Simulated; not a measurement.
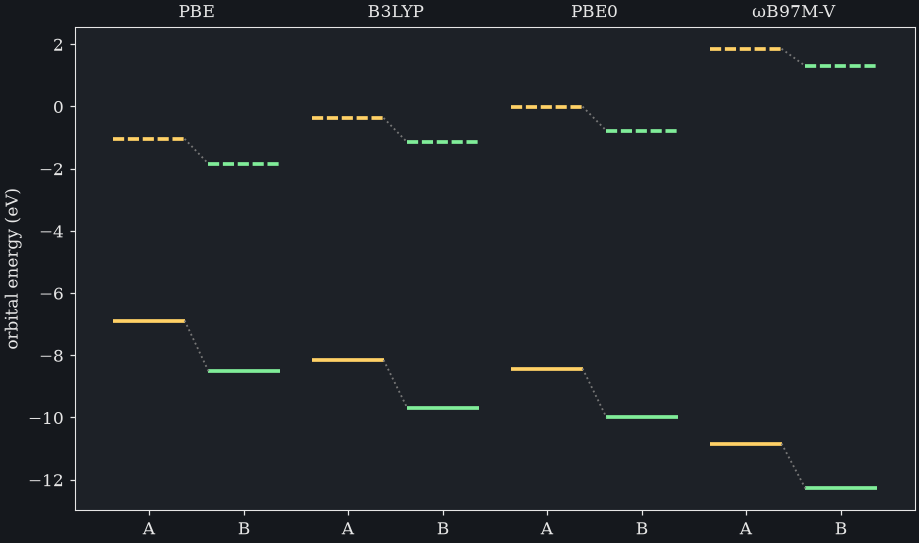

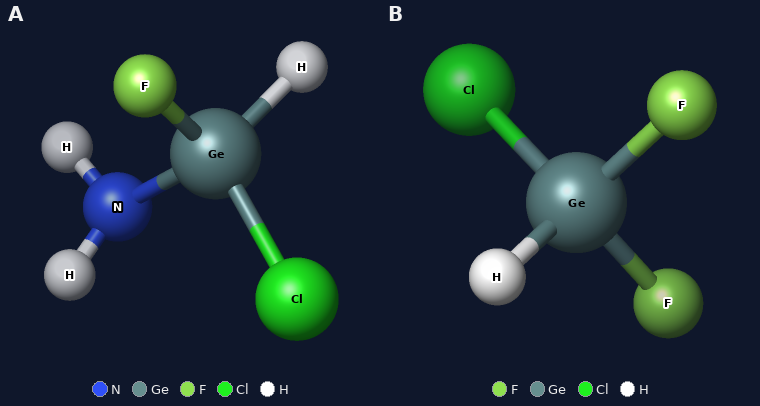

One change: A, GeNH₃ClF (SMILES [NH2][Ge@@H]([F])[Cl]), becomes B, GeHClF₂ (SMILES [F][GeH]([F])[Cl]). NH₂ on Ge is replaced by F. HOMO (solid) and LUMO (dashed) computed in def2-TZVPP at PBE0-D4/def2-TZVP geometries, both minima by their frequencies, gas phase. Empty levels above zero depend strongly on the basis.

### What does the change do to HOMO and LUMO?

PBE: the HOMO falls by 1.63 eV, the LUMO falls by 0.80 eV, and the separation goes from 5.84 to 6.67 eV. B3LYP: the HOMO falls by 1.56 eV, the LUMO falls by 0.79 eV, and the separation goes from 7.78 to 8.55 eV. PBE0: the HOMO falls by 1.57 eV, the LUMO falls by 0.78 eV, and the separation goes from 8.42 to 9.22 eV. ωB97M-V: the HOMO falls by 1.44 eV, the LUMO falls by 0.56 eV, and the separation goes from 12.69 to 13.58 eV.

### Do the functionals agree on the effect?

They agree on the direction for both levels; the HOMO shift lies between −1.63 and −1.44 eV and the LUMO shift between −0.80 and −0.56 eV, while the separations themselves differ by up to 6.9 eV between functionals.
